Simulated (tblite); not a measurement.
**Si₃H₆O₃: geometry relaxation**

The run: geometry relaxation of Si₃H₆O₃, SMILES O1[SiH2]O[SiH2]O[SiH2]1. Method and program: GFN2-xTB geometry optimisation, gas phase (tblite 0.8.0).

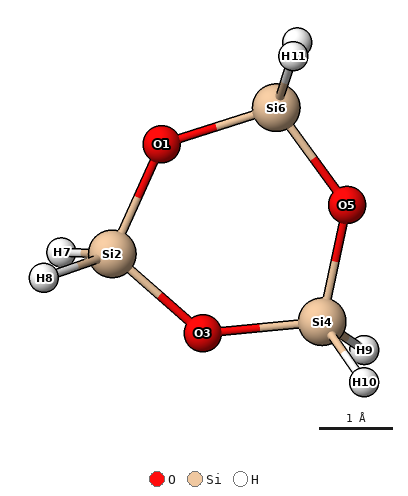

*The structure as given in the input (ball-and-stick view, seen on its broad side; atoms are numbered from 1 in the order of the input).*

Bond lengths as drawn: H–Si 1.48 to 1.49 Å and O–Si 1.65 to 1.68 Å.

## Input file
```
{"job": {"xc": "GFN2-xTB", "basis": "xTB", "kind": "relax"}, "charge": 0, "multiplicity": 1}
O      1.100700     0.997100     0.458200
Si    -0.272400     1.731800    -0.173900
O     -1.364200     0.525700    -0.489100
Si    -1.270500    -1.122300    -0.451600
O      0.206100    -1.524100     0.220300
Si     1.517900    -0.597400     0.632000
H      0.080700     2.441000    -1.419800
H     -0.824200     2.677300     0.831100
H     -1.357300    -1.676700    -1.816200
H     -2.360100    -1.677000     0.406800
H      1.891800    -0.866400     2.041100
H      2.652700    -0.909600    -0.264800
```

The first line tells a small driver script what to run in tblite; the rest is the geometry in Å.

Command:
```bash
OMP_NUM_THREADS=1 python <driver script> task.json out
```

## What the program printed
```
step      E/eV     max force
  0    -565.50991    0.968
  1    -565.57284    0.609
  2    -565.66406    0.631
  3    -565.68190    0.320
  4    -565.70514    0.328
  5    -565.72295    0.473
  6    -565.75891    0.580
  7    -565.78073    0.330
  8    -565.78852    0.156
  9    -565.79162    0.165
 10    -565.79436    0.176
 11    -565.79566    0.102
 12    -565.79603    0.024
 13    -565.79609    0.017
 14    -565.79613    0.017
 15    -565.79623    0.031
 16    -565.79639    0.043
 17    -565.79663    0.043
 18    -565.79686    0.033
 19    -565.79706    0.043
 20    -565.79730    0.052
 21    -565.79769    0.062
 22    -565.79825    0.075
 23    -565.79883    0.065
 24    -565.79917    0.031
 25    -565.79923    0.011
 26    -565.79925    0.008
 27    -565.79925    0.006
 28    -565.79926    0.007
 29    -565.79927    0.010
 30    -565.79928    0.010
 31    -565.79928    0.005
 32    -565.79928    0.003
 33    -565.79929    0.003
 34    -565.79929    0.005
 35    -565.79929    0.005
 36    -565.79929    0.003
```

## Trajectory as extended XYZ (Å, eV, eV/Å), 12 frames, from step=0 to step=36
```
12
Properties=species:S:1:pos:R:3:forces:R:3 step=0 energy=-565.50991
O     1.1007    0.9971    0.4582   -0.8410  -0.2400  -0.4160
Si   -0.2724    1.7318   -0.1739    0.4280  -0.5370   0.3870
O    -1.3642    0.5257   -0.4891    0.5470  -0.0590   0.1220
Si   -1.2705   -1.1223   -0.4516    0.3940  -0.0760   0.4770
O     0.2061   -1.5241    0.2203   -0.3110   0.7500  -0.2710
Si    1.5179   -0.5974    0.6320   -0.3030   0.1240  -0.0510
H     0.0807    2.4410   -1.4198   -0.0300  -0.4120   0.2340
H    -0.8242    2.6773    0.8311    0.1710  -0.5900  -0.2260
H    -1.3573   -1.6767   -1.8162    0.2170   0.2950   0.2810
H    -2.3601   -1.6770    0.4068    0.5860   0.4170  -0.1900
H     1.8918   -0.8664    2.0411   -0.3900   0.1760  -0.4070
H     2.6527   -0.9096   -0.2648   -0.4680   0.1520   0.0600
12
Properties=species:S:1:pos:R:3:forces:R:3 step=3 energy=-565.68190
O     1.0611    0.9708    0.4380    0.2870   0.0740   0.1210
Si   -0.2578    1.7035   -0.1602   -0.1620   0.0370  -0.1980
O    -1.3289    0.5155   -0.4810   -0.1520   0.0000  -0.0560
Si   -1.2515   -1.1154   -0.4324   -0.0110   0.1590  -0.2150
O     0.1981   -1.4777    0.2080    0.1110  -0.2260   0.0600
Si    1.4962   -0.5871    0.6251    0.0800  -0.0440  -0.0350
H     0.0792    2.4042   -1.3995    0.0540  -0.2550   0.0080
H    -0.8115    2.6292    0.8183   -0.0090  -0.2440   0.1540
H    -1.3373   -1.6511   -1.7916    0.1910   0.1680   0.0570
H    -2.3175   -1.6450    0.3998    0.0800   0.1420   0.2330
H     1.8574   -0.8512    2.0124   -0.2800   0.1050   0.0160
H     2.6137   -0.8964   -0.2630   -0.1900   0.0830  -0.1430
12
Properties=species:S:1:pos:R:3:forces:R:3 step=6 energy=-565.75891
O     1.0836    0.9795    0.4436   -0.2980   0.2240  -0.1610
Si   -0.2642    1.6832   -0.1719    0.4090  -0.1660   0.3760
O    -1.3454    0.5197   -0.4915   -0.1370   0.1450  -0.0760
Si   -1.2356   -1.0936   -0.4413    0.1160  -0.2750   0.4030
O     0.2069   -1.4964    0.2075   -0.2000  -0.0190  -0.1120
Si    1.4880   -0.5845    0.6147   -0.1190   0.0720   0.0400
H     0.0942    2.3349   -1.4022    0.1200   0.0540  -0.3630
H    -0.8090    2.5508    0.8478   -0.0900  -0.0170   0.2000
H    -1.2845   -1.6055   -1.7831    0.0810  -0.0590  -0.3910
H    -2.2729   -1.5933    0.4444    0.0270   0.0770   0.1200
H     1.7788   -0.8215    2.0085   -0.0740   0.0010   0.2350
H     2.5613   -0.8741   -0.3025    0.1650  -0.0380  -0.2710
12
Properties=species:S:1:pos:R:3:forces:R:3 step=9 energy=-565.79162
O     1.0885    0.9898    0.4415   -0.0240  -0.1100  -0.0210
Si   -0.2544    1.6717   -0.1652   -0.0740   0.1160  -0.0630
O    -1.3602    0.5269   -0.5009    0.1450  -0.0660   0.0440
Si   -1.2279   -1.0935   -0.4327   -0.0780  -0.0150  -0.0820
O     0.2081   -1.5085    0.2040    0.0170   0.1070  -0.0120
Si    1.4796   -0.5797    0.6107    0.0680  -0.0300   0.0150
H     0.1105    2.2971   -1.4256    0.0170  -0.0090  -0.0330
H    -0.8142    2.5053    0.8805   -0.0290   0.0030   0.0730
H    -1.2483   -1.5823   -1.8014    0.0160   0.0000  -0.0330
H    -2.2492   -1.5603    0.4825   -0.0410  -0.0070   0.0870
H     1.7282   -0.8040    2.0227   -0.0210   0.0070   0.0400
H     2.5406   -0.8632   -0.3423    0.0030   0.0020  -0.0170
12
Properties=species:S:1:pos:R:3:forces:R:3 step=13 energy=-565.79609
O     1.0835    0.9839    0.4372    0.0070   0.0090  -0.0120
Si   -0.2560    1.6794   -0.1670    0.0040   0.0010   0.0030
O    -1.3490    0.5228   -0.4987    0.0050   0.0000  -0.0110
Si   -1.2330   -1.0975   -0.4360   -0.0010  -0.0030   0.0020
O     0.2075   -1.5002    0.2009    0.0010  -0.0110  -0.0130
Si    1.4841   -0.5818    0.6122   -0.0090   0.0020  -0.0020
H     0.1141    2.2936   -1.4325   -0.0030   0.0100   0.0040
H    -0.8178    2.5009    0.8913   -0.0020  -0.0090   0.0060
H    -1.2436   -1.5808   -1.8080   -0.0110  -0.0060   0.0030
H    -2.2498   -1.5570    0.4943    0.0080   0.0060   0.0060
H     1.7210   -0.8016    2.0286   -0.0060   0.0040  -0.0020
H     2.5402   -0.8624   -0.3483    0.0070  -0.0040   0.0150
12
Properties=species:S:1:pos:R:3:forces:R:3 step=16 energy=-565.79639
O     1.0862    0.9856    0.4336   -0.0180  -0.0080  -0.0140
Si   -0.2561    1.6802   -0.1672    0.0270  -0.0250   0.0220
O    -1.3463    0.5222   -0.5021   -0.0070   0.0100  -0.0110
Si   -1.2333   -1.0975   -0.4368    0.0180  -0.0050   0.0280
O     0.2083   -1.5028    0.1967    0.0020   0.0130  -0.0090
Si    1.4820   -0.5814    0.6113   -0.0080   0.0100  -0.0020
H     0.1136    2.2948   -1.4309    0.0010   0.0280  -0.0190
H    -0.8185    2.4959    0.8942   -0.0080   0.0020   0.0120
H    -1.2457   -1.5815   -1.8066   -0.0160  -0.0190  -0.0290
H    -2.2465   -1.5537    0.4982   -0.0040   0.0020   0.0100
H     1.7168   -0.7995    2.0277   -0.0080   0.0010   0.0130
H     2.5407   -0.8628   -0.3442    0.0210  -0.0080  -0.0020
12
Properties=species:S:1:pos:R:3:forces:R:3 step=19 energy=-565.79706
O     1.0911    0.9871    0.4223   -0.0060  -0.0250   0.0100
Si   -0.2546    1.6829   -0.1667   -0.0050  -0.0140  -0.0130
O    -1.3379    0.5209   -0.5117   -0.0280   0.0060  -0.0050
Si   -1.2344   -1.0995   -0.4376    0.0100   0.0110  -0.0070
O     0.2114   -1.5060    0.1848    0.0140   0.0270   0.0100
Si    1.4784   -0.5806    0.6099    0.0410  -0.0110   0.0050
H     0.1112    2.3070   -1.4285   -0.0080   0.0210   0.0100
H    -0.8218    2.4880    0.9026    0.0070  -0.0140  -0.0100
H    -1.2580   -1.5896   -1.8068   -0.0180  -0.0080   0.0050
H    -2.2421   -1.5485    0.5083    0.0040   0.0080  -0.0020
H     1.7091   -0.7956    2.0279   -0.0270   0.0050   0.0120
H     2.5490   -0.8669   -0.3306    0.0150  -0.0060  -0.0140
12
Properties=species:S:1:pos:R:3:forces:R:3 step=22 energy=-565.79825
O     1.0961    0.9834    0.4067    0.0220   0.0140   0.0150
Si   -0.2528    1.6823   -0.1683   -0.0500   0.0310  -0.0450
O    -1.3326    0.5208   -0.5282   -0.0080  -0.0140   0.0000
Si   -1.2330   -1.1001   -0.4392   -0.0340   0.0090  -0.0470
O     0.2195   -1.5038    0.1684   -0.0030  -0.0110   0.0010
Si    1.4829   -0.5816    0.6089    0.0340  -0.0200   0.0100
H     0.1052    2.3321   -1.4222   -0.0140  -0.0160   0.0530
H    -0.8249    2.4717    0.9127    0.0260  -0.0300  -0.0300
H    -1.2821   -1.6045   -1.8061    0.0010   0.0200   0.0720
H    -2.2336   -1.5376    0.5230    0.0340   0.0180  -0.0250
H     1.6897   -0.7882    2.0321   -0.0170   0.0010   0.0110
H     2.5668   -0.8751   -0.3137    0.0110  -0.0020  -0.0140
12
Properties=species:S:1:pos:R:3:forces:R:3 step=26 energy=-565.79925
O     1.1028    0.9827    0.3918   -0.0040   0.0020  -0.0030
Si   -0.2531    1.6802   -0.1717   -0.0010  -0.0020   0.0010
O    -1.3291    0.5205   -0.5457    0.0000   0.0000  -0.0050
Si   -1.2316   -1.0987   -0.4421    0.0000   0.0000   0.0060
O     0.2268   -1.5040    0.1513   -0.0010   0.0020  -0.0050
Si    1.4860   -0.5824    0.6073   -0.0030   0.0030  -0.0010
H     0.0993    2.3504   -1.4124    0.0000   0.0020  -0.0020
H    -0.8253    2.4480    0.9218    0.0050   0.0030   0.0030
H    -1.3015   -1.6145   -1.7994    0.0060  -0.0030   0.0030
H    -2.2188   -1.5218    0.5373   -0.0030  -0.0010   0.0000
H     1.6646   -0.7793    2.0361   -0.0010  -0.0060   0.0050
H     2.5811   -0.8817   -0.3004    0.0020   0.0000  -0.0020
12
Properties=species:S:1:pos:R:3:forces:R:3 step=29 energy=-565.79927
O     1.1024    0.9829    0.3915    0.0020  -0.0040   0.0010
Si   -0.2536    1.6803   -0.1718    0.0000   0.0020  -0.0020
O    -1.3291    0.5205   -0.5462   -0.0040   0.0020  -0.0020
Si   -1.2319   -1.0987   -0.4416    0.0010   0.0010  -0.0020
O     0.2267   -1.5037    0.1508    0.0050   0.0010   0.0020
Si    1.4859   -0.5821    0.6073    0.0040  -0.0010   0.0020
H     0.0992    2.3507   -1.4125   -0.0020   0.0000   0.0000
H    -0.8245    2.4489    0.9221    0.0030   0.0010   0.0010
H    -1.3007   -1.6150   -1.7988    0.0030  -0.0030   0.0000
H    -2.2194   -1.5223    0.5372   -0.0030   0.0000   0.0030
H     1.6647   -0.7804    2.0366   -0.0040  -0.0020  -0.0090
H     2.5814   -0.8816   -0.3006   -0.0060   0.0030   0.0050
12
Properties=species:S:1:pos:R:3:forces:R:3 step=32 energy=-565.79928
O     1.1023    0.9827    0.3908    0.0000   0.0010   0.0010
Si   -0.2539    1.6803   -0.1720    0.0010   0.0010   0.0000
O    -1.3295    0.5207   -0.5475    0.0010   0.0000   0.0030
Si   -1.2318   -1.0985   -0.4413   -0.0010   0.0000  -0.0020
O     0.2273   -1.5033    0.1499   -0.0020  -0.0010   0.0020
Si    1.4861   -0.5819    0.6073   -0.0010   0.0000  -0.0010
H     0.0986    2.3514   -1.4123   -0.0020   0.0010  -0.0010
H    -0.8233    2.4487    0.9228    0.0010   0.0000   0.0000
H    -1.3000   -1.6160   -1.7980    0.0010  -0.0030  -0.0010
H    -2.2195   -1.5219    0.5379    0.0020   0.0020   0.0000
H     1.6634   -0.7814    2.0364   -0.0010  -0.0010  -0.0010
H     2.5816   -0.8814   -0.3001    0.0010   0.0020   0.0010
12
Properties=species:S:1:pos:R:3:forces:R:3 step=36 energy=-565.79929
O     1.1024    0.9829    0.3907   -0.0010   0.0000  -0.0010
Si   -0.2538    1.6805   -0.1721    0.0010  -0.0010   0.0010
O    -1.3294    0.5208   -0.5474    0.0000   0.0000   0.0000
Si   -1.2319   -1.0985   -0.4416    0.0010   0.0000   0.0010
O     0.2271   -1.5036    0.1498    0.0000   0.0000   0.0000
Si    1.4857   -0.5820    0.6070    0.0000   0.0000   0.0000
H     0.0979    2.3519   -1.4125   -0.0010   0.0000  -0.0010
H    -0.8225    2.4484    0.9233    0.0000   0.0010   0.0000
H    -1.2995   -1.6174   -1.7978    0.0000   0.0000   0.0000
H    -2.2190   -1.5210    0.5383   -0.0010   0.0010  -0.0010
H     1.6623   -0.7821    2.0358    0.0000  -0.0010   0.0030
H     2.5820   -0.8807   -0.2995    0.0020   0.0010  -0.0020
```

## Results in brief

| quantity | value |
| --- | --- |
| outcome | converged |
| total energy | −565.7993 eV |
| hardware | 1 CPU thread, shared host |
| peak memory | 0.18 GiB |

The GFN2-xTB geometry optimisation behind this (12 atoms in its input) took 0.24 s of wall time on one thread of Arm Neoverse V1. The machine was shared with other jobs, which can slow a run.
